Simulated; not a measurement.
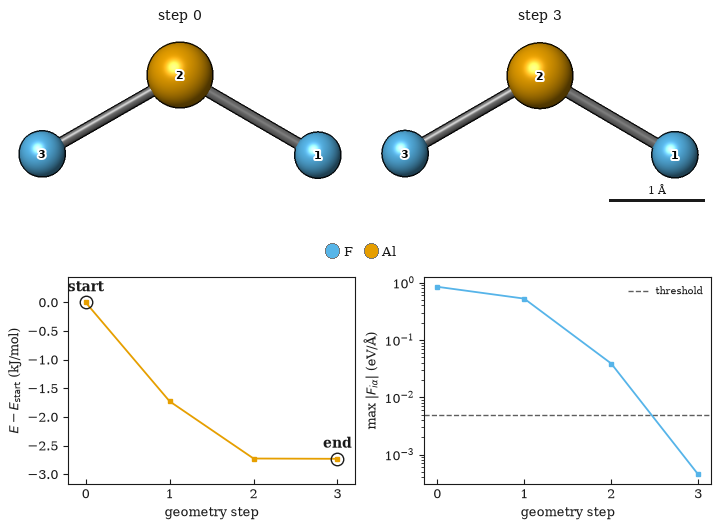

First and last geometry of a relaxation of AlF2 (multiplicity 2), with the history of the run. A ball-and-stick model, seen face on.

The start comes from PBE-D4/def2-SVP.

Theory: UKS PBE0-D4/def2-TZVP.

Input
```yaml
crystal:
  periodic: [false, false, false]
  atoms:
    - {symbol: F, position_ang: [0.546289, -1.388837, 0.140494]}
    - {symbol: Al, position_ang: [0.393693, 0.279206, 0.248431]}
    - {symbol: F, position_ang: [-0.950882, 1.044831, -0.402126]}
basis:
  gaussian: {orbitals: def2-TZVP}
magnetization: {spin_polarized: true, initial_magnetization: 1}
hamiltonian: {xc: pbe0, dispersion: d4}
relax: {f_tol: 0.005, max_steps: 150}
```

Question: Read the history and describe the run.

Answer: It converged. The largest moves after the best rigid fit, 0.031 Å, are those of F1 and F3. Largest moves by element: F 0.031 Å, Al 0.007 Å. Among the contacts that change: Al2–F3 1.678 → 1.647 Å. After 3 geometry steps the energy has fallen by 2.73 kJ/mol. The largest force component goes from 0.85 to 0.00045 eV/Å. The run took roughly 10 core-seconds on a shared host.
